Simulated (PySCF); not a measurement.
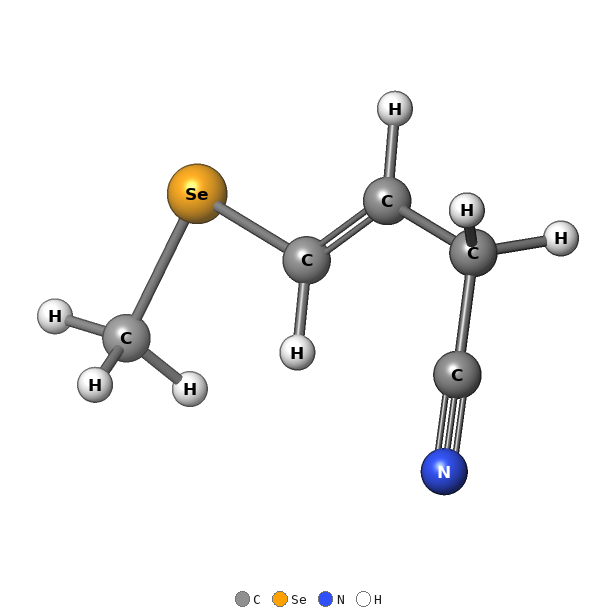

The geometry was computed by an optimisation with GFN2-xTB. No frequency run is at hand to confirm it as a minimum. Properties computed with ωB97X-D/def2-SVPD, gas phase (PySCF 2.14.0). Excitations: vertical, linear response.

Predict the main results.

The species is C₅H₇NSe (`C[Se]/C=C/CC#N`).
- dipole moment: 2.46 D
- HOMO energy (Kohn–Sham orbital): −7.95 eV
- LUMO energy (Kohn–Sham orbital): 1.37 eV
- HOMO–LUMO gap: 9.32 eV
- mean static polarisability: 93.3 bohr³
- lowest vertical singlet excitation: 4.64 eV
- its oscillator strength: 0.001
- brightest of the 8 lowest singlets: 5.32 eV
- its oscillator strength: 0.25

The geometry is semi-empirical. Around Se such bond lengths and angles can be off by a tenth of an ångström or more and by several degrees, and values that hang on the shape move with them.

Cost: the TDDFT wB97X-D/def2-SVPD run behind this (14 atoms in its input) took 42 s (wall time) on one thread (processor not recorded).
